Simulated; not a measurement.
**Nudged elastic band, with input and output: AlN2H7S**

- system: AlN2H7S
- method: UKS B3LYP-D4/6-31G*

It belongs to a series of runs on one base structure; here: band between the two ends. Figures and captions count atoms from 1; the log counts them from 0 in places.

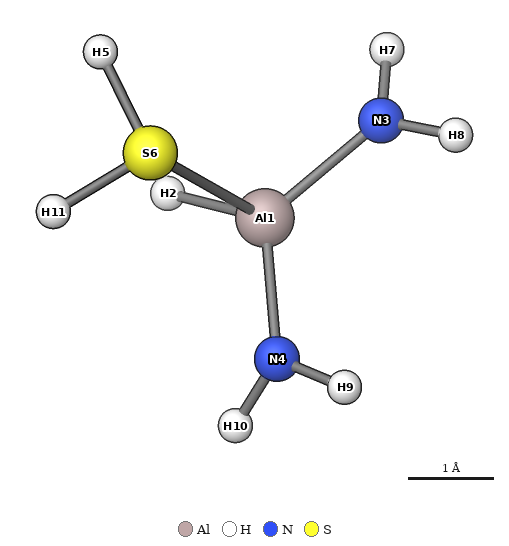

Fig. 1: The starting structure (ball-and-stick view, seen at a tilt; atoms are numbered from 1 in the order of the input). Sticks mark near contacts. Bond lengths as drawn: Al–H 1.59 Å, Al–N 1.80 Å, Al–S 2.69 Å, H–N 1.01 Å and H–S 1.35 Å.

Input:
```yaml
crystal:
  periodic: [false, false, false]
  atoms:
    - { symbol: Al, position_ang: [0.269769, -0.618378, -0.194211] }
    - { symbol: H, position_ang: [1.185968, -0.752958, -1.487013] }
    - { symbol: "N", position_ang: [1.046091, -0.703297, 1.42298] }
    - { symbol: "N", position_ang: [-1.507607, -0.875404, -0.370387] }
    - { symbol: H, position_ang: [1.069365, 2.662595, -0.517153] }
    - { symbol: S, position_ang: [-0.116058, 2.046027, -0.313104] }
    - { symbol: H, position_ang: [2.044037, -0.811579, 1.5521] }
    - { symbol: H, position_ang: [0.567744, -0.843721, 2.303612] }
    - { symbol: H, position_ang: [-2.145268, -1.001656, 0.406381] }
    - { symbol: H, position_ang: [-1.910779, -1.283004, -1.205299] }
    - { symbol: H, position_ang: [-0.503161, 2.181274, -1.597906] }
magnetization:
  spin_polarized: true
basis:
  gaussian: { orbitals: "6-31G*" }
hamiltonian:
  xc: b3lyp
  dispersion: d4
neb:
  order_check: false
  images: 5
  f_tol: 0.05
  max_iterations: 60
  final_atoms:
    - { symbol: Al, position_ang: [-0.37242514, 0.09591557, 0.52732458] }
    - { symbol: H, position_ang: [2.16536302, 0.23028414, -2.26505974] }
    - { symbol: "N", position_ang: [0.78675381, -0.56089275, 1.6994906] }
    - { symbol: "N", position_ang: [-1.60446915, -0.91360212, -0.26257887] }
    - { symbol: H, position_ang: [1.86391047, 0.75424046, -1.82945099] }
    - { symbol: S, position_ang: [-0.25641183, 2.25606447, 0.08217541] }
    - { symbol: H, position_ang: [1.62938766, -0.08420602, 1.99422247] }
    - { symbol: H, position_ang: [0.69916128, -1.45060384, 2.17290457] }
    - { symbol: H, position_ang: [-1.58937116, -1.92533655, -0.28752451] }
    - { symbol: H, position_ang: [-2.43453292, -0.56285186, -0.7220096] }
    - { symbol: H, position_ang: [-0.88726502, 2.16088751, -1.10949394] }
  initial_path:
    images:
      - { positions_ang: [[0.269769, -0.618378, -0.194211], [1.185968, -0.752958, -1.487013], [1.046091, -0.703297, 1.42298], [-1.507607, -0.875404, -0.370387], [1.069365, 2.662595, -0.517153], [-0.116058, 2.046027, -0.313104], [2.044037, -0.811579, 1.5521], [0.567744, -0.843721, 2.303612], [-2.145268, -1.001656, 0.406381], [-1.910779, -1.283004, -1.205299], [-0.503161, 2.181274, -1.597906]] }
      - { positions_ang: [[0.17882606, -0.50522294, -0.06211583], [1.19776649, -0.54383631, -1.45019431], [1.04679592, -0.66473645, 1.47855611], [-1.52128741, -0.86916237, -0.39388351], [1.05042155, 2.04405485, -0.72997309], [0.02193428, 2.12118707, -0.34097191], [1.9151553, -0.49775496, 1.68851177], [0.76302695, -1.03657812, 2.25220043], [-2.06072253, -1.26693497, 0.17030071], [-2.02059157, -0.96989226, -1.12676138], [-0.57122405, 2.18877546, -1.48566899]] }
      - { positions_ang: [[0.08788312, -0.39206787, 0.06997934], [1.20956498, -0.33471461, -1.41337561], [1.04750084, -0.6261759, 1.53413223], [-1.53496783, -0.86292074, -0.41738002], [1.03147811, 1.42551469, -0.94279318], [0.15992656, 2.19634714, -0.36883982], [1.7862736, -0.18393092, 1.82492353], [0.95830991, -1.22943525, 2.20078885], [-1.97617705, -1.53221395, -0.06577959], [-2.13040413, -0.65678052, -1.04822376], [-0.6392871, 2.19627693, -1.37343197]] }
      - { positions_ang: [[-0.00305982, -0.27891281, 0.20207451], [1.22136347, -0.12559292, -1.37655692], [1.04820576, -0.58761535, 1.58970834], [-1.54864824, -0.85667911, -0.44087653], [1.01253466, 0.80697454, -1.15561327], [0.29791883, 2.27150721, -0.39670773], [1.6573919, 0.12989311, 1.9613353], [1.15359286, -1.42229237, 2.14937728], [-1.89163158, -1.79749292, -0.30185988], [-2.2402167, -0.34366878, -0.96968613], [-0.70735014, 2.20377839, -1.26119496]] }
      - { positions_ang: [[-0.12618159, -0.15397002, 0.3104912], [1.53602999, -0.00696723, -1.67272452], [0.96105511, -0.57870781, 1.62630243], [-1.56725521, -0.87565345, -0.38144397], [1.2963266, 0.78939651, -1.38022584], [0.11314194, 2.26635963, -0.23708001], [1.64805715, 0.05852674, 1.97229769], [1.00211567, -1.43172953, 2.15721971], [-1.79087811, -1.84010746, -0.29708142], [-2.30498877, -0.41672981, -0.88712729], [-0.76732177, 2.18948143, -1.21062796]] }
      - { positions_ang: [[-0.24930337, -0.02902722, 0.41890789], [1.8506965, 0.11165845, -1.96889213], [0.87390446, -0.56980028, 1.66289651], [-1.58586218, -0.89462779, -0.32201142], [1.58011853, 0.77181849, -1.60483841], [-0.07163495, 2.26121205, -0.0774523], [1.63872241, -0.01283964, 1.98326008], [0.85063847, -1.44116669, 2.16506214], [-1.69012463, -1.88272201, -0.29230296], [-2.36976085, -0.48979083, -0.80456844], [-0.8272934, 2.17518447, -1.16006095]] }
      - { positions_ang: [[-0.37242514, 0.09591557, 0.52732458], [2.16536302, 0.23028414, -2.26505974], [0.78675381, -0.56089275, 1.6994906], [-1.60446915, -0.91360212, -0.26257887], [1.86391047, 0.75424046, -1.82945099], [-0.25641183, 2.25606447, 0.08217541], [1.62938766, -0.08420602, 1.99422247], [0.69916128, -1.45060384, 2.17290457], [-1.58937116, -1.92533655, -0.28752451], [-2.43453292, -0.56285186, -0.7220096], [-0.88726502, 2.16088751, -1.10949394]] }
```

Machine: 2 threads of Intel Xeon (Granite Rapids), 16 GiB of memory available, shared host.

Launched with:
```bash
dft run input.yaml --threads 2 --pin off --max-ram 3072MiB --backend cpu --events-out ev --progress --plain --runs-dir out
```

Output:
```
Engine: dft, x86_64-unknown-linux-gnu
Functional definition: B3LYP
  parameter a0 = 0.2
  parameter ax = 0.72
  parameter ac = 0.81
  exchange = (1 - a0 - ax)*slater_x + ax*b88_x + a0*exact_x
  correlation = (1 - ac)*vwn_rpa_c + ac*lyp_c
902 factors; integrals over basis functions are off by at most 6.1e-4 eV
mean field evaluation 1: about -20514.5128 eV, gradient 5.8e1 eV
mean field evaluation 2: about -20458.6765 eV, gradient 1.1e2 eV
mean field evaluation 4: about -20527.9181 eV, gradient 5.7e0 eV
mean field evaluation 8: about -20528.1022 eV, gradient 5.3e-2 eV
mean field -20528.10223384 eV, -754.3938426461 hartree, gradient 2.0e-5 eV, S^2 0.000000; 0 other end points of the search recorded, 0 dependent functions left out
the calculation of the forces begins
reference -20528.10250836 eV, -754.3938527345 hartree; 25, 25 occupied and 57, 57 virtual orbitals, 902 factors
902 factors; integrals over basis functions are off by at most 8.9e-4 eV
mean field evaluation 16: about -20515.5147 eV, gradient 5.8e1 eV
mean field -20528.85331919 eV, -754.4214445237 hartree, gradient 9.9e-6 eV, S^2 0.000000; 0 other end points of the search recorded, 0 dependent functions left out
[... from here on the field's lines of each further geometry are left out, up to the last ...]
NEB iter   1: max|band force component| = 1.196e1 eV/Å  barrier→ = 3.5353 eV  barrier← = 4.2638 eV  Δτ_max = 0.1991 Å  (192 SCF iters)
NEB iter   2: max|band force component| = 3.633e0 eV/Å  barrier→ = 0.7906 eV  barrier← = 1.5191 eV  Δτ_max = 0.1986 Å  (143 SCF iters)
NEB iter   3: max|band force component| = 1.489e0 eV/Å  barrier→ = 0.8933 eV  barrier← = 1.6218 eV  Δτ_max = 0.2000 Å  (141 SCF iters)
NEB iter   4: max|band force component| = 6.467e-1 eV/Å  barrier→ = 0.8568 eV  barrier← = 1.5853 eV  Δτ_max = 0.1630 Å  (143 SCF iters)
NEB iter   5: max|band force component| = 5.287e-1 eV/Å  barrier→ = 0.7761 eV  barrier← = 1.5046 eV  CI = image 3  Δτ_max = 0.1534 Å  (145 SCF iters)
NEB iter   6: max|band force component| = 2.686e-1 eV/Å  barrier→ = 0.8285 eV  barrier← = 1.5571 eV  CI = image 3  Δτ_max = 0.1039 Å  (141 SCF iters)
NEB iter   7: max|band force component| = 1.383e-1 eV/Å  barrier→ = 0.8093 eV  barrier← = 1.5379 eV  CI = image 3  Δτ_max = 0.1985 Å  (145 SCF iters)
NEB iter   8: max|band force component| = 2.299e-1 eV/Å  barrier→ = 0.7772 eV  barrier← = 1.5057 eV  CI = image 3  Δτ_max = 0.0997 Å  (140 SCF iters)
NEB iter   9: max|band force component| = 2.600e-1 eV/Å  barrier→ = 0.7601 eV  barrier← = 1.4886 eV  CI = image 3  Δτ_max = 0.0500 Å  (143 SCF iters)
NEB iter  10: max|band force component| = 1.532e-1 eV/Å  barrier→ = 0.7516 eV  barrier← = 1.4801 eV  CI = image 3  Δτ_max = 0.0500 Å  (146 SCF iters)
NEB iter  11: max|band force component| = 1.359e-1 eV/Å  barrier→ = 0.7438 eV  barrier← = 1.4723 eV  CI = image 3  Δτ_max = 0.0997 Å  (137 SCF iters)
NEB iter  12: max|band force component| = 1.396e-1 eV/Å  barrier→ = 0.7310 eV  barrier← = 1.4595 eV  CI = image 3  Δτ_max = 0.0996 Å  (138 SCF iters)
NEB iter  13: max|band force component| = 1.364e-1 eV/Å  barrier→ = 0.7224 eV  barrier← = 1.4510 eV  CI = image 3  Δτ_max = 0.1000 Å  (141 SCF iters)
NEB iter  14: max|band force component| = 1.905e-1 eV/Å  barrier→ = 0.7168 eV  barrier← = 1.4454 eV  CI = image 3  Δτ_max = 0.0500 Å  (143 SCF iters)
NEB iter  15: max|band force component| = 1.513e-1 eV/Å  barrier→ = 0.7128 eV  barrier← = 1.4414 eV  CI = image 3  Δτ_max = 0.0500 Å  (145 SCF iters)
NEB iter  16: max|band force component| = 1.051e-1 eV/Å  barrier→ = 0.7100 eV  barrier← = 1.4386 eV  CI = image 3  Δτ_max = 0.0501 Å  (146 SCF iters)
NEB iter  17: max|band force component| = 5.142e-2 eV/Å  barrier→ = 0.7087 eV  barrier← = 1.4372 eV  CI = image 3  Δτ_max = 0.0504 Å  (141 SCF iters)
NEB iter  18: max|band force component| = 5.382e-2 eV/Å  barrier→ = 0.7081 eV  barrier← = 1.4366 eV  CI = image 3  Δτ_max = 0.0146 Å  (131 SCF iters)
the calculation of the forces begins
reference -20528.80442413 eV, -754.4196476635 hartree; 25, 25 occupied and 57, 57 virtual orbitals, 902 factors
902 factors; integrals over basis functions are off by at most 4.5e-4 eV
mean field evaluation 800: about -20527.3828 eV, gradient 1.2e-1 eV
mean field -20527.38285626 eV, -754.3674060078 hartree, gradient 2.3e-5 eV, S^2 0.000000; 1 other end points of the search recorded, 0 dependent functions left out
the calculation of the forces begins
reference -20527.38313161 eV, -754.3674161266 hartree; 25, 25 occupied and 57, 57 virtual orbitals, 902 factors
NEB iter  19: max|band force component| = 2.672e-2 eV/Å  barrier→ = 0.7077 eV  barrier← = 1.4362 eV  CI = image 3  Δτ_max = 0.0000 Å  (263 SCF iters)
```

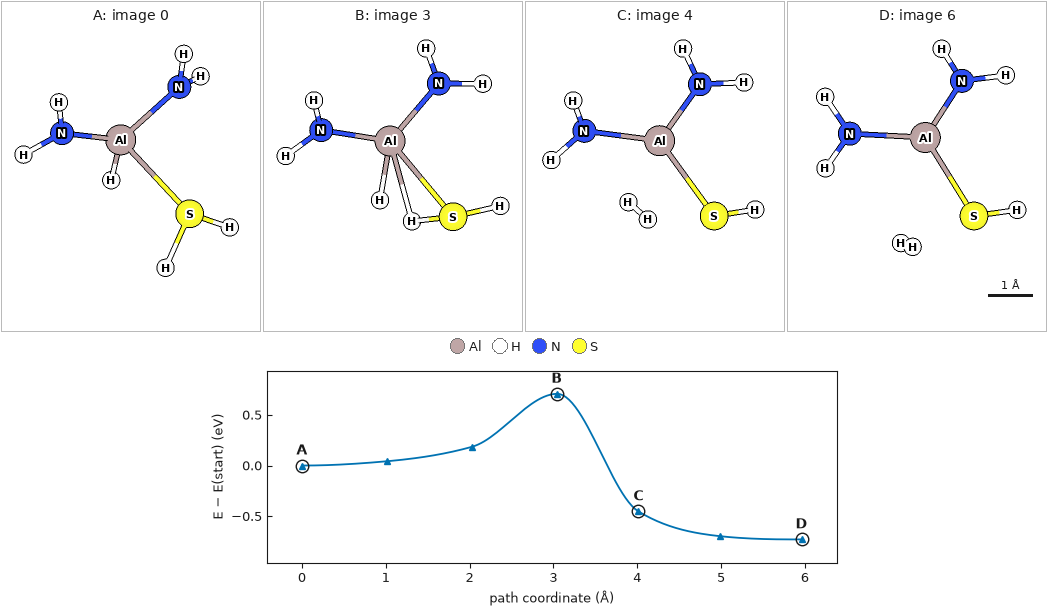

Fig. 2: Images of the last band (counted from 0; ball-and-stick, seen at a tilt) above the energy along the path; the line is a cubic interpolation that uses the forces. The highest image is number 3, 0.708 eV above the start and 1.436 eV above the end (the climbing image); the end lies 0.729 eV below the start. The path is 5.96 Å long. The band converged in 19 iterations.

```
Total energy: -20527.73782683 eV, -754.3804509355 hartree
Atom 0 at     0.144406    -0.222056     0.052883 Å, force    -0.008757    -0.001729    -0.011786 eV/Å
Atom 1 at     1.346257    -0.010188    -1.153984 Å, force    -0.001838    -0.007216     0.003321 eV/Å
Atom 2 at     1.038744    -0.665579     1.526046 Å, force     0.015306    -0.002834     0.012409 eV/Å
Atom 3 at    -1.467623    -0.854468    -0.376034 Å, force    -0.027118    -0.027280    -0.022557 eV/Å
Atom 4 at     0.990653     1.107723    -1.035669 Å, force    -0.009745     0.018466     0.002768 eV/Å
Atom 5 at     0.029092     2.205757    -0.417689 Å, force     0.006751    -0.012197     0.001155 eV/Å
Atom 6 at     2.046720    -0.719204     1.592888 Å, force    -0.002419     0.000873    -0.002045 eV/Å
Atom 7 at     0.612904    -0.776594     2.437457 Å, force    -0.003263     0.004734    -0.000527 eV/Å
Atom 8 at    -1.684486    -1.843711    -0.395694 Å, force     0.013088     0.014332     0.008829 eV/Å
Atom 9 at    -2.232733    -0.322151    -0.768391 Å, force     0.016228     0.012329     0.010467 eV/Å
Atom 10 at    -0.823835     2.100372    -1.461814 Å, force     0.001766     0.000521    -0.002034 eV/Å
Dipole moment:    -0.154635    -0.127936    -0.091142 e Å
this run last wrote the band of iteration 19 to [file]
```

The last band as extended XYZ (Å, eV, eV/Å):
```
11
Properties=species:S:1:pos:R:3:forces:R:3 image=0 energy=-20528.44522
Al    0.2698   -0.6184   -0.1942   -0.0070  -0.0030  -0.0042
H     1.1860   -0.7530   -1.4870   -0.0005   0.0012  -0.0028
N     1.0461   -0.7033    1.4230    0.0051   0.0023   0.0042
N    -1.5076   -0.8754   -0.3704   -0.0011   0.0023   0.0070
H     1.0694    2.6626   -0.5172   -0.0096  -0.0066   0.0031
S    -0.1161    2.0460   -0.3131    0.0104   0.0051  -0.0068
H     2.0440   -0.8116    1.5521   -0.0002   0.0006   0.0013
H     0.5677   -0.8437    2.3036   -0.0006   0.0002  -0.0022
H    -2.1453   -1.0017    0.4064   -0.0016  -0.0002  -0.0055
H    -1.9108   -1.2830   -1.2053    0.0043  -0.0012   0.0007
H    -0.5032    2.1813   -1.5979    0.0008  -0.0007   0.0053
11
Properties=species:S:1:pos:R:3:forces:R:3 image=1 energy=-20528.40301
Al    0.2692   -0.5626   -0.1463   -0.0017   0.0013   0.0003
H     1.2781   -0.6025   -1.3797   -0.0040  -0.0142  -0.0123
N     1.0085   -0.7210    1.4811   -0.0021  -0.0006  -0.0262
N    -1.5032   -0.8674   -0.3047    0.0112  -0.0028   0.0086
H     1.1585    2.3950   -0.9339    0.0015   0.0455   0.0148
S    -0.0159    2.1165   -0.3294    0.0025  -0.0169  -0.0017
H     1.9909   -0.9145    1.6265    0.0004  -0.0094   0.0076
H     0.5154   -0.7314    2.3644   -0.0027   0.0033   0.0016
H    -1.9781   -1.5447    0.2800   -0.0186   0.0254   0.0355
H    -2.0089   -0.7760   -1.1773    0.0078  -0.0360  -0.0312
H    -0.7142    2.2087   -1.4807    0.0056   0.0043   0.0028
11
Properties=species:S:1:pos:R:3:forces:R:3 image=2 energy=-20528.26068
Al    0.2522   -0.4813   -0.0558    0.0147  -0.0622  -0.0442
H     1.3319   -0.4169   -1.2366    0.0075  -0.1071  -0.0187
N     1.0242   -0.7057    1.5413   -0.0129  -0.0082  -0.0128
N    -1.5028   -0.8647   -0.2534   -0.0327  -0.0170   0.0120
H     1.0924    1.8977   -1.1432    0.0232   0.2210  -0.0253
S    -0.0024    2.1704   -0.4030   -0.0137  -0.0235   0.0098
H     2.0243   -0.8098    1.6556    0.0070  -0.0217   0.0305
H     0.5524   -0.7685    2.4337   -0.0138   0.0010   0.0168
H    -1.8287   -1.8234   -0.1924   -0.0096   0.0112   0.0628
H    -2.1295   -0.3540   -0.8639    0.0340  -0.0095  -0.0204
H    -0.8138    2.1562   -1.4824   -0.0038   0.0160  -0.0106
11
Properties=species:S:1:pos:R:3:forces:R:3 image=3 energy=-20527.73755
Al    0.1444   -0.2221    0.0529   -0.0088  -0.0017  -0.0118
H     1.3463   -0.0102   -1.1540   -0.0018  -0.0072   0.0033
N     1.0387   -0.6656    1.5260    0.0153  -0.0028   0.0124
N    -1.4676   -0.8545   -0.3760   -0.0271  -0.0273  -0.0226
H     0.9907    1.1077   -1.0357   -0.0097   0.0185   0.0028
S     0.0291    2.2058   -0.4177    0.0068  -0.0122   0.0012
H     2.0467   -0.7192    1.5929   -0.0024   0.0009  -0.0020
H     0.6129   -0.7766    2.4375   -0.0033   0.0047  -0.0005
H    -1.6845   -1.8437   -0.3957    0.0131   0.0143   0.0088
H    -2.2327   -0.3222   -0.7684    0.0162   0.0123   0.0105
H    -0.8238    2.1004   -1.4618    0.0018   0.0005  -0.0020
11
Properties=species:S:1:pos:R:3:forces:R:3 image=4 energy=-20528.89752
Al   -0.1393    0.0934    0.2920   -0.1817   0.1916   0.1485
H     1.5762   -0.0140   -1.3306    0.1399  -0.0310  -0.1070
N     0.9924   -0.6420    1.4654   -0.0291   0.0318  -0.0491
N    -1.4765   -0.8410   -0.4080   -0.0070   0.0125  -0.0080
H     1.3741    0.7060   -1.2320    0.2431  -0.2663  -0.1301
S    -0.2334    2.2880   -0.1325   -0.1370   0.0418   0.1463
H     1.9977   -0.5299    1.5023   -0.0359   0.1061  -0.0339
H     0.6535   -0.9463    2.3706    0.0143  -0.0757  -0.0228
H    -1.5713   -1.8486   -0.4026    0.0472   0.0099   0.0171
H    -2.2970   -0.4055   -0.8088   -0.0428  -0.0345  -0.0231
H    -0.8763    2.1398   -1.3159   -0.0111   0.0139   0.0620
11
Properties=species:S:1:pos:R:3:forces:R:3 image=5 energy=-20529.14197
Al   -0.3134    0.1435    0.4259   -0.0231   0.0059   0.0133
H     1.9061   -0.0635   -1.6541    0.0381  -0.0094  -0.0334
N     0.9062   -0.5478    1.5170   -0.0061   0.0174   0.0035
N    -1.5738   -0.8552   -0.3295   -0.0099  -0.0011   0.0105
H     1.6997    0.6349   -1.5001    0.0391  -0.0149  -0.0320
S    -0.2865    2.3161    0.0226   -0.0028   0.0036   0.0131
H     1.8296   -0.1624    1.6657   -0.0197   0.0383   0.0219
H     0.7422   -1.3210    2.1479    0.0030  -0.0392  -0.0203
H    -1.5413   -1.8647   -0.3961   -0.0001   0.0003   0.0037
H    -2.4253   -0.4992   -0.7434   -0.0152  -0.0075   0.0067
H    -0.9433    2.2193   -1.1559   -0.0035   0.0066   0.0130
11
Properties=species:S:1:pos:R:3:forces:R:3 image=6 energy=-20529.17375
Al   -0.3724    0.0959    0.5273   -0.0112  -0.0042  -0.0053
H     2.1654    0.2303   -2.2651   -0.0156   0.0282   0.0236
N     0.7868   -0.5609    1.6995    0.0110   0.0070   0.0015
N    -1.6045   -0.9136   -0.2626    0.0059   0.0026   0.0022
H     1.8639    0.7542   -1.8295    0.0173  -0.0282  -0.0233
S    -0.2564    2.2561    0.0822    0.0041  -0.0024   0.0040
H     1.6294   -0.0842    1.9942   -0.0111  -0.0068  -0.0041
H     0.6992   -1.4506    2.1729    0.0001   0.0020   0.0000
H    -1.5894   -1.9253   -0.2875    0.0017   0.0028   0.0012
H    -2.4345   -0.5629   -0.7220    0.0008   0.0013   0.0014
H    -0.8873    2.1609   -1.1095   -0.0030  -0.0022  -0.0014
```

Key numbers:

```tsv
quantity	value
outcome	converged
highest image above the start	0.708 eV
highest image above the end	1.436 eV
wall time	3 min (CPU time 5.8 min)
peak memory	0.26 GiB
```

Notes:

Whether the highest image is a saddle point, and of what order, was not checked.
